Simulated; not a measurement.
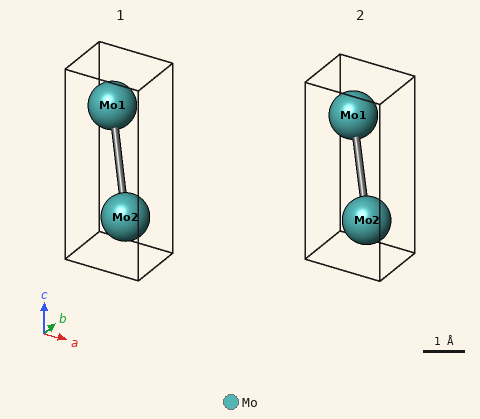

Two geometries of solid Mo (built on the hcp type) (coarse preliminary run), drawn at one scale. One is the start of a relaxation, the other its converged end. Style: ball-and-stick. Shown: the cell of the calculation, slightly off an axis.

Computed with DFT PBE, scalar-relativistic, plane waves, PAW. Settings: plane-wave cutoff 600 eV; k-point mesh 8 × 8 × 4; occupations gaussian; smearing width 0.05 eV; no spin polarisation; cell and atoms relaxed; force threshold 0.03 eV/Å; at most 60 steps.

Which of the two is the end point?

Answer. Structure 1 is the relaxed one. After 5 accepted moves (9 points after the start) the energy has fallen by 53.8 meV per atom. All forces vanish by symmetry, so only the cell relaxes. Pressure: 6.04 GPa at the start and −0.04 GPa at the end. The line search rejected the trial steps at points 1, 5, 6 of the run. At 1 point the geometry stayed and the basis and grid were re-selected for the new cell (energy shift of less than 0.05 meV per atom at most each time). No atom moves by more than 0.005 Å relative to the cell. The drawn cell changes as follows: a = b 2.806 → 2.749 Å (−2.0 %), c 4.583 → 4.923 Å (+7.4 %); the volume changes by +3.1 %. Some distances before and after: Mo1–Mo2 2.807 → 2.929 Å, Mo1–Mo1 2.806 → 2.749 Å. The space group stays P6_3/mmc (No. 194). The run took of the order of 15 core-seconds on a shared host.
